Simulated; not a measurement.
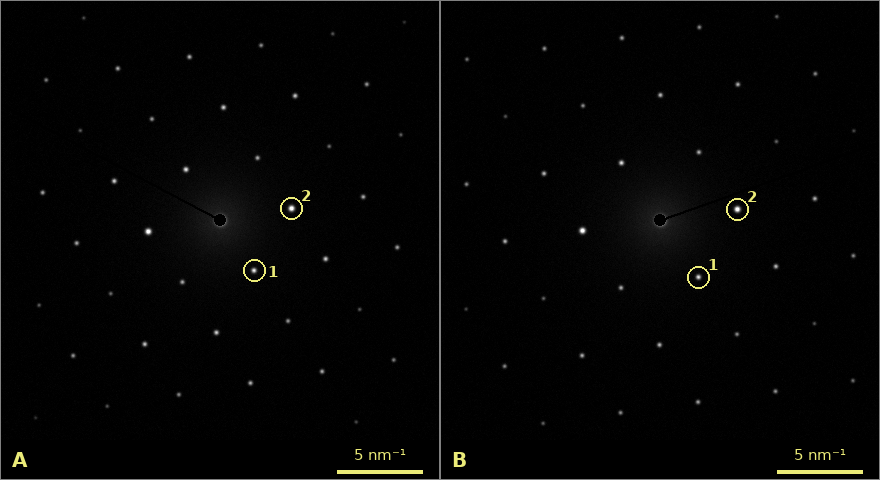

Kinematic electron diffraction patterns (120 kV, B = 0.5 Å², same scale) along [111] of the run's own cell, for the start and the end of one relaxation of RuF2 with DFT PBEsol, scalar-relativistic, plane waves, PAW. k mesh 12×12×8. The start is a generated model structure, and the relaxation ends in the nearest stationary point of its symmetry, not necessarily the ground state. Spot 1 is -1 1 0 and spot 2 is -1 0 1 in both.

Start structure:

```yaml
crystal:
  lattice:
    - [2.84656, 0.00000, 0.00000]
    - [-1.42328, 2.46519, 0.00000]
    - [0.00000, 0.00000, 4.59209]
  atoms:
    - { symbol: Ru, position: [0.00000, 0.00000, 0.00000] }
    - { symbol: F, position: [0.33333, 0.66667, 0.25200] }
    - { symbol: F, position: [0.66667, 0.33333, 0.74800] }
```

Which pattern belongs to the start structure, and which to the relaxed one?

B is the start: its cell gives d(1) = 2.465 Å, d(2) = 2.172 Å and an angle of 63.9°. A is the relaxed structure, with d(1) = 2.788 Å (+13.1 %), d(2) = 2.340 Å (+7.8 %) and 65.2°.

Summarise the relaxation behind the change.

The volume changed by +19.9 % to 12.88 Å³ an atom; with the mean shift removed, the atoms moved by up to 0.13 Å relative to the cell; the space group stayed P-3m1 (No. 164); the free energy fell by 230 meV an atom. Relaxed cell: a = 3.220 Å, b = 3.220 Å, c = 4.306 Å, α = 90.00°, β = 90.00°, γ = 120.00°.

Timing: the PBEsol cell relaxation behind this (3 atoms in its input) needed 43 s on 4 threads (processor not recorded). The command was `dft run input.yaml --threads 4 --pin off --max-ram 4096MiB --backend cpu --events-out ev --progress --plain --runs-dir out`. The program was a development build.
